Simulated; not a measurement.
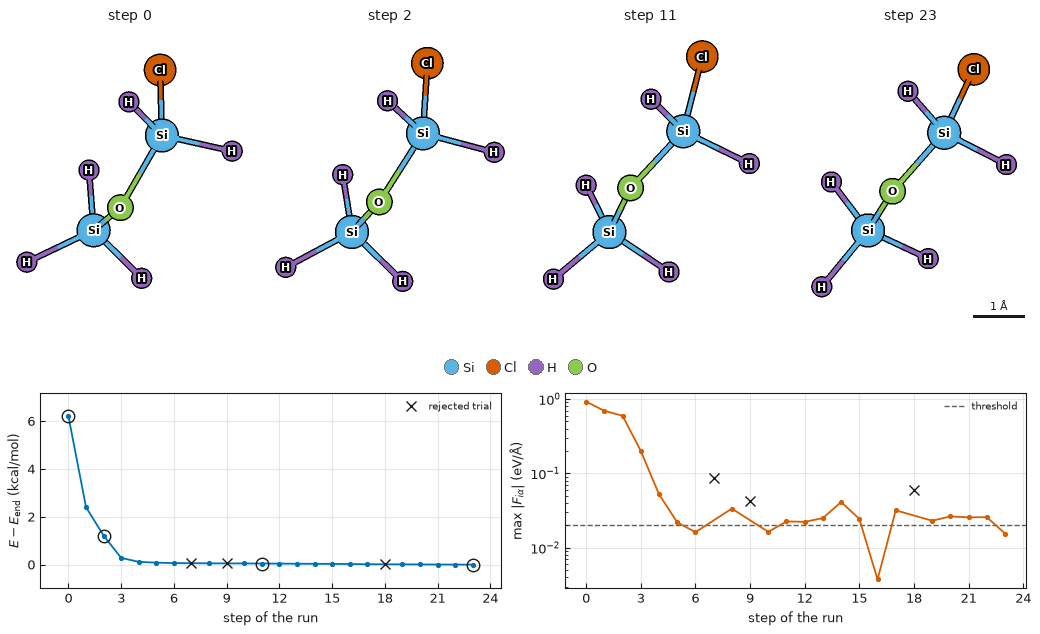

Frames of a relaxation of Si2H5OCl, marked on the history of the run. Style: ball-and-stick. Shown from a free direction.

The run prepares the start of a later molecular dynamics calculation, from a guessed geometry.

Theory: RKS r2SCAN-D4/def2-SVP. Set-up: no spin polarisation; force threshold 0.02 eV/Å; at most 40 steps.

What happens along the run?

Answer. The energy falls by 6.19 kcal/mol in 20 accepted moves (23 points after the start). The largest force component goes from 0.92 to 0.016 eV/Å. The line search rejected the trial steps at points 7, 9, 18 of the run, counted from 0. The forces were under the threshold at step 6 (counted from 0), but the run went on from there. The atom that moves furthest after the best rigid fit is an H atom (0.78 Å). By element the largest moves are H 0.78 Å, Cl 0.69 Å, O 0.41 Å, Si 0.13 Å. Near-neighbour distances that change, for instance: Cl–Si 2.130 → 2.075 Å, O–Si 1.679 → 1.644 Å, H–Si 1.460 → 1.488 Å, O–Si 1.680 → 1.670 Å. Bond angles that change, for instance: Si–O–Si 125.0° → 143.3°, H–Si–H 109.5° → 111.9°, O–Si–H 109.5° → 107.4°. Among other motions, groups turn about O–Si by about 45°. The run took 77 s on 2 threads of Arm Neoverse V1, on a shared host, peak memory 0.15 GiB. From step 0 to 2: the Cl atom moves most (0.26 Å), energy −4.98 kcal/mol. From step 2 to 11: an H atom moves most (0.41 Å), energy −1.17 kcal/mol. From step 11 to 23: Cl and H atoms move most (0.35 Å), energy −0.05 kcal/mol.
